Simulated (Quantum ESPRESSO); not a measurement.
**O K-edge XANES of TiO2 (Rutile, P4_2/mnm)**

Aim: the near-edge shape at the O K edge of TiO2 (Rutile, P4_2/mnm), and what the core hole does to it.

Calculated with Quantum ESPRESSO 7.5; X-ray absorption near-edge structure, plane-wave PAW PBE, one-electron final states by a Lanczos continued fraction.

## (1) Set-up

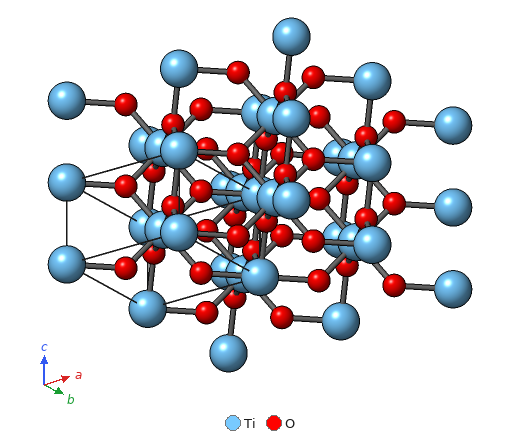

The cell as given, from a free direction (titanium blue, oxygen red). 2×2×2 cells are drawn. Some periodic images of atoms are drawn too.

## (2) Ground state of the crystal

The ground state comes first: it tells whether the system has a gap, which decides how the excited electron is treated.

Input file scf.in:

```
&control
   calculation='scf', prefix='x', pseudo_dir='../pp', outdir='tmp', tprnfor=.true.
/
&system
   ibrav=0, nat=6, ntyp=3, nbnd=29
   ecutwfc=52, ecutrho=560
   occupations='smearing', smearing='mv', degauss=0.015
/
&electrons
   conv_thr=6.0e-08, electron_maxstep=120
   mixing_beta=0.5
/
ATOMIC_SPECIES
Ti 1.0 Ti.pbe-spn-kjpaw.UPF
Oa 1.0 O.pbe-n-kjpaw.UPF
O 1.0 O.pbe-n-kjpaw.UPF
CELL_PARAMETERS angstrom
  4.59220000 0.00000000 0.00000000
  0.00000000 4.59220000 0.00000000
  0.00000000 0.00000000 2.95740000
ATOMIC_POSITIONS crystal
Ti   0.50000000 0.50000000 0.50000000
Ti   0.00000000 0.00000000 0.00000000
Oa   0.80496000 0.19504000 0.50000000
O    0.69504000 0.69504000 0.00000000
O    0.19504000 0.80496000 0.50000000
O    0.30496000 0.30496000 0.00000000
K_POINTS automatic
6 6 9 0 0 0
```

Input file Ti.pbe-spn-kjpaw.ld1.in:

```
&input
   title='Ti', zed=22., rel=1, iswitch=3, dft='PBE',
   config='[Ar] 4s2 4p0 3d2'
/
&inputp
   file_pseudopw='Ti.pbe-spn-kjpaw.UPF', author='',
   lpaw=.true.,
   pseudotype=3,
   lloc=-1,
   rcloc=1.6,
   which_augfun='PSQ',
   rmatch_augfun_nc=.true.,
   nlcc=.true.,
   new_core_ps=.true.,
   rcore=0.8,
   tm=.true.,
   lgipaw_reconstruction=.true., use_paw_as_gipaw=.true.
/
6
3S  1  0  2.00  0.00  0.85  1.30  0.0
4S  2  0  2.00  0.00  0.85  1.30  0.0
3P  2  1  6.00  0.00  0.80  1.60  0.0
4P  3  1  0.00  4.00  0.80  1.60  0.0
3D  3  2  2.00  0.00  0.80  1.50  0.0
3D  3  2  0.00  0.05  0.80  1.50  0.0
```

Input file O.pbe-n-kjpaw.ld1.in:

```
&input
   title='O', zed=8., rel=1, iswitch=3, dft='PBE',
   config='[He] 2s2 2p4'
/
&inputp
   file_pseudopw='O.pbe-n-kjpaw.UPF', author='',
   lpaw=.true.,
   pseudotype=3,
   lloc=-1,
   rcloc=1.1,
   which_augfun='PSQ',
   rmatch_augfun_nc=.true.,
   nlcc=.true.,
   new_core_ps=.true.,
   rcore=0.7,
   tm=.true.,
   lgipaw_reconstruction=.true., use_paw_as_gipaw=.true.
/
4
2S  1  0  2.00  0.00  1.00  1.30  0.0
2S  1  0  0.00  1.00  1.00  1.30  0.0
2P  2  1  4.00  0.00  0.90  1.35  0.0
2P  2  1  0.00  0.05  0.90  1.35  0.0
```

The run is started by

```bash
$ OMP_NUM_THREADS=1 mpirun --oversubscribe --bind-to none -np 8 pw.x -nk 8 -in scf.in > scf.out
```

Log:

```text
     [... banner and references ...]
using ibrav=0 with symmetry is DISCOURAGED, use correct ibrav instead

     G-vector sticks info
     --------------------

     Using Slab Decomposition

     bravais-lattice index     =            0
     lattice parameter (alat)  =       8.6780  a.u.
     unit-cell volume          =     420.8703 (a.u.)^3
     number of atoms/cell      =            6
     number of atomic types    =            3
     number of electrons       =        48.00
     number of Kohn-Sham states=           29
     kinetic-energy cutoff     =      52.0000  Ry
     charge density cutoff     =     560.0000  Ry
     scf convergence threshold =      6.0E-08
     mixing beta               =       0.5000
     number of iterations used =            8  plain     mixing
     Exchange-correlation= SLA  PW   PBX  PBC
                           (   1   4   3   4   0   0   0)

     celldm(1)=   8.678000  celldm(2)=   0.000000  celldm(3)=   0.000000
     celldm(4)=   0.000000  celldm(5)=   0.000000  celldm(6)=   0.000000

     crystal axes: (cart. coord. in units of alat)
               a(1) = (   1.000000   0.000000   0.000000 )
               a(2) = (   0.000000   1.000000   0.000000 )
               a(3) = (   0.000000   0.000000   0.644005 )

     reciprocal axes: (cart. coord. in units 2 pi/alat)
               b(1) = (  1.000000  0.000000  0.000000 )
               b(2) = (  0.000000  1.000000  0.000000 )
               b(3) = (  0.000000  0.000000  1.552783 )

     PseudoPot. #1 for Ti:     Pseudo is Projector augmented-wave + core cor, Zval = 12.0

     ../pp/O.pbe-n-kjpaw.UPF
     Pseudo is Projector augmented-wave + core cor, Zval =  6.0
     Shape of augmentation charge: PSQ
     Using radial grid of 1095 points,  4 beta functions with:
                l(1) =   0
                l(2) =   0
                l(3) =   1
                l(4) =   1
     Q(r) pseudized with 0 coefficients

     ../pp/O.pbe-n-kjpaw.UPF
     Pseudo is Projector augmented-wave + core cor, Zval =  6.0
     Shape of augmentation charge: PSQ
     Using radial grid of 1095 points,  4 beta functions with:
                l(1) =   0
                l(2) =   0
                l(3) =   1
                l(4) =   1
     Q(r) pseudized with 0 coefficients

     atomic species   valence    mass     pseudopotential
     Ti               12.00     1.00000     Ti( 1.00)
     Oa                6.00     1.00000     O ( 1.00)
     O                 6.00     1.00000     O ( 1.00)

      4 Sym. Ops. (no inversion) found

   Cartesian axes

     site n.     atom                  positions (alat units)
         1        Ti     tau(   1) = (   0.5000000   0.5000000   0.3220025  )
         2        Ti     tau(   2) = (   0.0000000   0.0000000   0.0000000  )
         3        Oa     tau(   3) = (   0.8049600   0.1950400   0.3220025  )
         4        O      tau(   4) = (   0.6950400   0.6950400   0.0000000  )
         5        O      tau(   5) = (   0.1950400   0.8049600   0.3220025  )
         6        O      tau(   6) = (   0.3049600   0.3049600   0.0000000  )

     number of k points=    65  Marzari-Vanderbilt smearing, width (Ry)=  0.0150
                       cart. coord. in units 2pi/alat
        k(    1) = (   0.0000000   0.0000000   0.0000000), wk =   0.0061728
        k(    2) = (   0.0000000   0.0000000   0.1725314), wk =   0.0123457
        k(    3) = (   0.0000000   0.0000000   0.3450629), wk =   0.0123457
        k(    4) = (   0.0000000   0.0000000   0.5175943), wk =   0.0123457
        k(    5) = (   0.0000000   0.0000000   0.6901257), wk =   0.0123457
[...]
k(   63) = (   0.3333333  -0.3333333   0.3450629), wk =   0.0246914
        k(   64) = (   0.3333333  -0.3333333   0.5175943), wk =   0.0246914
        k(   65) = (   0.3333333  -0.3333333   0.6901257), wk =   0.0246914

     Dense  grid:    94079 G-vectors     FFT dimensions: (  72,  72,  45)

[...]
Davidson diagonalization with overlap
     ethr =  1.40E-09,  avg # of iterations =  1.5

     total energy              =    -534.80306750 Ry
     estimated scf accuracy    <       0.00000031 Ry

     iteration # 22     ecut=    52.00 Ry     beta= 0.50
     Davidson diagonalization with overlap
     ethr =  6.38E-10,  avg # of iterations =  6.0

     End of self-consistent calculation

          k = 0.0000 0.0000 0.0000 (  2629 PWs)   bands (ev):

   -47.7110 -47.6936 -24.0373 -24.0372 -23.8698 -23.8698 -23.8274 -23.7934
    -9.0613  -7.8944  -7.1337  -7.1336   3.3820   3.7962   4.2357   5.3194
     5.3194   6.6224   6.6224   7.1915   8.4659   8.7204   8.7204   9.1557
    11.0520  11.3603  11.5849  11.6770  11.6770

          k = 0.0000 0.0000 0.1725 (  2653 PWs)   bands (ev):

   -47.7058 -47.6894 -24.0234 -24.0234 -23.8814 -23.8676 -23.8676 -23.8497
    -8.9306  -7.8191  -7.1967  -7.1966   3.5633   3.9334   4.3779   5.1848
[...]
11.3557  11.4764  11.5025  11.8382  11.8383

          k = 0.0000 0.0000 0.3451 (  2653 PWs)   bands (ev):

[...]
11.3999  11.6824  11.8858  12.2111  12.2111

          k = 0.0000 0.0000 0.5176 (  2669 PWs)   bands (ev):

[...]
11.5238  11.9033  12.3232  12.5957  12.5958

          k = 0.0000 0.0000 0.6901 (  2628 PWs)   bands (ev):

[...]
11.8980  12.1935  12.4035  12.4415  12.8251

[...]
k = 0.0000-0.5000 0.0000 (  2668 PWs)   bands (ev):

[...]
k = 0.0000-0.5000 0.1725 (  2652 PWs)   bands (ev):

[...]
k = 0.0000-0.5000 0.3451 (  2658 PWs)   bands (ev):

[...]
k = 0.0000-0.5000 0.5176 (  2676 PWs)   bands (ev):

[...]
k = 0.0000-0.5000 0.6901 (  2668 PWs)   bands (ev):

[...]
k = 0.3333 0.3333 0.3451 (  2672 PWs)   bands (ev):

[...]
k = 0.3333 0.3333 0.5176 (  2664 PWs)   bands (ev):

[...]
k = 0.3333 0.3333 0.6901 (  2659 PWs)   bands (ev):

[...]
k =-0.5000-0.5000 0.0000 (  2668 PWs)   bands (ev):

[...]
k =-0.5000-0.5000 0.1725 (  2688 PWs)   bands (ev):

[...]
k =-0.5000-0.5000 0.3451 (  2680 PWs)   bands (ev):

[...]
k =-0.5000-0.5000 0.5176 (  2636 PWs)   bands (ev):

[...]
k =-0.5000-0.5000 0.6901 (  2668 PWs)   bands (ev):

[...]
k = 0.3333-0.3333 0.3451 (  2672 PWs)   bands (ev):

[...]
11.7129  11.7237  12.0551  12.2794  12.5249

          k = 0.3333-0.3333 0.5176 (  2664 PWs)   bands (ev):

[...]
11.4571  12.0792  12.2311  12.2462  12.4136

          k = 0.3333-0.3333 0.6901 (  2659 PWs)   bands (ev):

   -47.6630 -47.6622 -24.2590 -24.2522 -23.9037 -23.8910 -23.8731 -23.8700
    -7.9348  -7.7208  -7.5237  -7.2961   4.1482   4.5687   4.7664   4.9405
     5.3520   6.0767   6.4951   6.5793   7.4996   7.7924   8.0603   8.3615
    11.2769  11.9086  12.3151  12.3446  12.4362

     the Fermi energy is    10.0480 ev

!    total energy              =    -534.80306759 Ry
     total all-electron energy =     -4018.036449 Ry
     estimated scf accuracy    <       0.00000002 Ry
     smearing contrib. (-TS)   =       0.00000000 Ry
     internal energy E=F+TS    =    -534.80306759 Ry

     The total energy is F=E-TS. E is the sum of the following terms:
     one-electron contribution =    -120.53127266 Ry
     hartree contribution      =      86.09767864 Ry
     xc contribution           =     -66.93671415 Ry
     ewald contribution        =    -264.38159320 Ry
     one-center paw contrib.   =    -169.05116622 Ry

     convergence has been achieved in  22 iterations

     Forces acting on atoms (cartesian axes, Ry/au):

     atom    1 type  1   force =     0.00000309   -0.00000309    0.00000000
     atom    2 type  1   force =    -0.00000368    0.00000368    0.00000000
     atom    3 type  2   force =    -0.00363074    0.00363074    0.00000000
     atom    4 type  3   force =     0.00363017    0.00362864    0.00000000
     atom    5 type  3   force =     0.00362980   -0.00362980    0.00000000
     atom    6 type  3   force =    -0.00362864   -0.00363017    0.00000000

     Total force =     0.010267     Total SCF correction =     0.000063

     XML data file, charge density, pseudopotentials, collected wavefunctions

=------------------------------------------------------------------------------=
   JOB DONE.
=------------------------------------------------------------------------------=
```

The job ended after 27 s (8 MPI ranks of Arm Neoverse V2, shared host; peak memory 0.14 GiB; 3.6 min of CPU time).

Absorbing atoms carry a label of their own (element plus a letter or digit), as the spectrum program needs them as separate species.

The mesh shows a gap of 1.90 eV, so the hole is first treated in a charged cell, without the excited electron.

## (3) Spectrum without a core hole, O atom 3

Without a hole the spectrum is the empty density of states of the right symmetry on the absorber, weighted by matrix elements. It needs only the small cell and serves as the baseline.

The absorber has 2 Ti at 1.95 Å and 1 Ti at 1.98 Å (distorted trigonal planar, site symmetry m2m).

Input file xspectra.in:

```
&input_xspectra
   calculation='xanes_dipole', edge='K'
   prefix='x', outdir='tmp', xiabs=2, xe0=10.1038
   xonly_plot=.false., x_save_file='xanes.sav'
   xniter=3000, xcheck_conv=20, xerror=0.005
   xcoordcrys=.false., xepsilon(1)=1, xepsilon(2)=0, xepsilon(3)=0
/
&plot
   xnepoint=413, xemin=-10, xemax=45, terminator=.true., cut_occ_states=.true.
   xgamma=0.4
/
&pseudos
   filecore='../O.wfc'
/
&cut_occ
   cut_desmooth=0.1, cut_stepl=0.05, cut_stepu=0.05, cut_ierror=1e-5
/
5 5 8 0 0 0
```

The run is started by

```bash
$ OMP_NUM_THREADS=1 mpirun --oversubscribe --bind-to none -np 8 xspectra.x -nk 8 -in xspectra.in > xspectra.out
```

Log:

```text
     [... banner and references ...]
Reading input_file

     calculation: xanes_dipole

     xepsilon  [cartesian coordinates]:   1.000000   0.000000   0.000000

     xonly_plot: FALSE
        => complete calculation: Lanczos + spectrum plot

     filecore (core-wavefunction file): ../O.wfc

     main plot parameters:
        cut_occ_states: TRUE
        gamma_mode:  constant
        -> using xgamma [eV]:  0.40
        xemin [eV]: -10.00
        xemax [eV]:  45.00
        xnepoint:  413
        xe0 [eV]:  10.103800 (energy zero read in input file)

[...]
Results of STEP 1 successfully written in x_save_file
     x_save_file name:
     ->  xanes.sav
     x_save_file version:  2

     ... End STEP 1 ...

     ... Begin STEP 2 ...

     The spectrum is calculated using the following parameters:
        xe0 [eV]:   10.1038
        the occupied states are elimintate from the spectrum
        xemin [eV]: -10.00
        xemax [eV]:  45.00
        xnepoint:  413
        constant broadening parameter [eV]:    0.400
        Core level energy [eV]:  -543.1
         (from electron binding energy of neutral atoms in X-ray data booklet)

     Cross-section successfully written in xanes.dat

     ... End STEP 2 ...

                                END JOB XSpectra
```

It took 27 s on 8 MPI ranks; peak memory 0.11 GiB.

The O K spectrum, O atom 3, no core hole (energy from the lowest empty level; intensity scaled to a mean of 1 over the first 20 eV; the points at xe0, where the cut of filled states can leave a spike, are interpolated; polarised curves are means over the symmetry-equivalent atoms):

```csv
E (eV),isotropic,ε ⊥ c,ε ∥ c
-2.0,0.07,0.08,0.06
-0.5,0.22,0.24,0.17
1.0,1.52,1.67,1.22
2.5,0.83,0.98,0.53
4.0,1.61,1.28,2.28
5.5,0.88,0.95,0.73
7.0,0.26,0.26,0.26
8.5,0.48,0.49,0.46
10.0,0.94,0.93,0.95
11.5,0.90,0.80,1.11
13.0,1.52,1.36,1.84
14.5,1.21,1.22,1.18
16.0,1.68,1.95,1.16
17.5,0.81,0.93,0.56
19.0,0.39,0.41,0.34
20.5,0.49,0.42,0.63
22.0,0.53,0.48,0.63
23.5,0.78,0.93,0.50
25.0,0.69,0.74,0.57
26.5,0.70,0.84,0.42
28.0,0.42,0.41,0.44
29.5,0.38,0.34,0.46
31.0,0.52,0.47,0.63
```

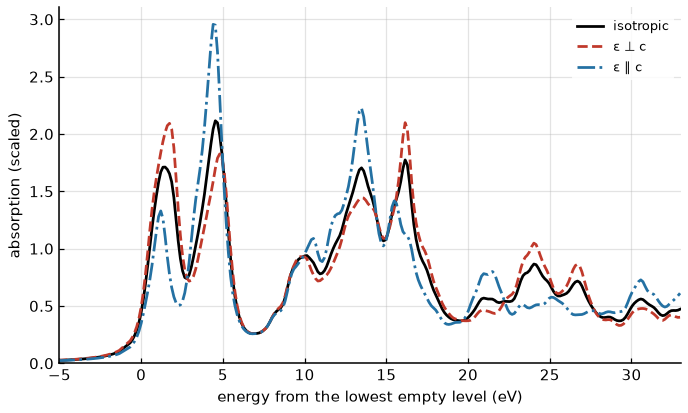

The O K edge, O atom 3, no core hole: main maxima at 1.5, 4.5 and 16.2 eV.

Main maxima below 24 eV (height): 1.5 eV (1.71), 4.5 eV (2.12), 10.1 eV (0.94), 13.5 eV (1.70) and 16.2 eV (1.77). A K edge sees empty p states; the first features are O p mixed into the empty d states of the Ti neighbours, and the broad ones above probably into the cations' higher empty bands. Ti is d⁰ and octahedral here, so the pair, 3.1 eV apart, is its t₂g and e_g bands.

## (4) Another broadening

The final state's lifetime shortens with energy, so measured features broaden above the edge; the saved Lanczos coefficients are redrawn with a width that grows.

Input file xspectra_plot.in:

```
&input_xspectra
   calculation='xanes_dipole', edge='K'
   prefix='x', outdir='tmp', xiabs=2, xe0=10.1038
   xonly_plot=.true., x_save_file='xanes.sav'
   xniter=3000, xcheck_conv=20, xerror=0.005
   xcoordcrys=.false., xepsilon(1)=1, xepsilon(2)=0, xepsilon(3)=0
/
&plot
   xnepoint=413, xemin=-10, xemax=45, terminator=.true., cut_occ_states=.true.
   gamma_mode='variable', gamma_energy(1)=4, gamma_energy(2)=25, gamma_value(1)=0.3, gamma_value(2)=2.5
/
&pseudos
   filecore='../O.wfc'
/
&cut_occ
   cut_desmooth=0.1, cut_stepl=0.05, cut_stepu=0.05, cut_ierror=1e-5
/
5 5 8 0 0 0
```

The run is started by

```bash
$ OMP_NUM_THREADS=1 xspectra.x -in xspectra_plot.in > xspectra_plot.out
```

Log:

```text
     [... banner and references ...]
Reading input_file
     -------------------------------------------------------------------------

     calculation: xanes_dipole

     xonly_plot: TRUE
        => only the spectrum plot

     main plot parameters:
        cut_occ_states: TRUE
        gamma_mode:  variable
        -> first, constant up to point ( 4.00, 0.30) [eV]
        -> then, linear up to point (25.00, 2.50) [eV]
        -> finally, constant up to xemax
        xemin [eV]: -10.00
        xemax [eV]:  45.00
        xnepoint:  413
[...]
xemin [eV]: -10.00
        xemax [eV]:  45.00
        xnepoint:  413
        energy-dependent broadening parameter:
         -> first, constant up to point ( 4.00, 0.30) [eV]
         -> then, linear up to point (25.00, 2.50) [eV]
         -> finally, constant up to xemax
        Core level energy [eV]:  -543.1
         (from electron binding energy of neutral atoms in X-ray data booklet)

     Cross-section successfully written in xanes.dat

     -------------------------------------------------------------------------
                                END JOB XSpectra
     -------------------------------------------------------------------------
[key lines of the parts left out:]
Fermi level [eV]:   9.1557
```

Wall time 4.7 s (1 MPI rank); peak memory 0.05 GiB.

With a Lorentzian half width 0.3 eV up to 4 eV, rising linearly to 2.5 eV at 25 eV (counted from xe0, 0.9 eV below the zero used here), the maxima are 1.3 eV (1.89), 4.5 eV (2.05), 13.5 eV (1.26) and 23.9 eV (0.65).

## (5) Reference energy of the supercell

The photon energy needs a difference of total energies, so the cell and mesh of the coming hole run are first run without a hole.

Input file scf.in:

```
&control
   calculation='scf', prefix='x', pseudo_dir='../pp', outdir='tmp', tprnfor=.true.
/
&system
   ibrav=0, nat=12, ntyp=2, nbnd=52
   ecutwfc=52, ecutrho=560
   occupations='fixed'
/
&electrons
   conv_thr=1.2e-07, electron_maxstep=120
   mixing_beta=0.5
/
ATOMIC_SPECIES
Ti 1.0 Ti.pbe-spn-kjpaw.UPF
O 1.0 O.pbe-n-kjpaw.UPF
CELL_PARAMETERS angstrom
  4.59220000 0.00000000 2.95740000
  0.00000000 4.59220000 2.95740000
  -4.59220000 0.00000000 2.95740000
ATOMIC_POSITIONS crystal
Ti   0.25000000 0.50000000 0.75000000
Ti   0.75000000 0.50000000 0.25000000
Ti   0.00000000 0.00000000 0.00000000
Ti   0.50000000 0.00000000 0.50000000
O    0.55496000 0.19504000 0.75000000
O    0.05496000 0.19504000 0.25000000
O    0.00000000 0.69504000 0.30496000
O    0.50000000 0.69504000 0.80496000
O    0.94504000 0.80496000 0.75000000
O    0.44504000 0.80496000 0.25000000
O    0.00000000 0.30496000 0.69504000
O    0.50000000 0.30496000 0.19504000
K_POINTS automatic
4 4 4 0 0 0
```

The run is started by

```bash
$ OMP_NUM_THREADS=1 mpirun --oversubscribe --bind-to none -np 8 pw.x -nk 8 -in scf.in > scf.out
```

Log:

```text
     [... banner and references ...]
[banner, memory and clock lines left out]
Found identity + (  0.5000  0.0000  0.5000) symmetry
     This is a supercell, fractional translations are disabled
     using ibrav=0 with symmetry is DISCOURAGED, use correct ibrav instead

     G-vector sticks info

     bravais-lattice index     =            0
     lattice parameter (alat)  =      10.3219  a.u.
     unit-cell volume          =     841.7406 (a.u.)^3
     number of atoms/cell      =           12
[...]
Forces acting on atoms (cartesian axes, Ry/au):

     atom    1 type  1   force =     0.00000000    0.00000000    0.00006033
     atom    2 type  1   force =    -0.00000000    0.00000000   -0.00006033
     atom    3 type  1   force =     0.00000000    0.00000000    0.00000000
[...]
atom   11 type  2   force =    -0.00359383   -0.00359383    0.00000000
     atom   12 type  2   force =    -0.00356806   -0.00356806    0.00000000

     Total force =     0.014372     Total SCF correction =     0.000426

     XML data file, charge density, pseudopotentials, collected wavefunctions
[key lines of the parts left out:]
!    total energy              =   -1069.60600869 Ry
convergence has been achieved in  18 iterations
```

Elapsed: 52 s, on 8 MPI ranks; peak memory 0.24 GiB; 6.9 min of CPU time.

Reference energy: -109336.340 eV with the cores included.

(Continued in part 2 of 4.)

[Banner, clock and machine lines of the logs are left out without a mark of their own.]

[Logs are printed without paths, hosts, clocks, repeated set-up lines and the standing remarks that a program may print on its own settings, such as how far it seeks lower states.]

[Hosts, paths, dates, database ids (printed as entryN), source tags and the programs' standing remarks are cut or masked in the printed files.]

[Lists of maxima count a maximum above −3 eV only where it reaches 4 % of the highest in the window and stands out from its surroundings by 2 % of it (1.5 % where it reaches 55 %); shoulders and weaker maxima are passed over, and of the rest the first, up to two pre-edge ones and the few strongest are named.]
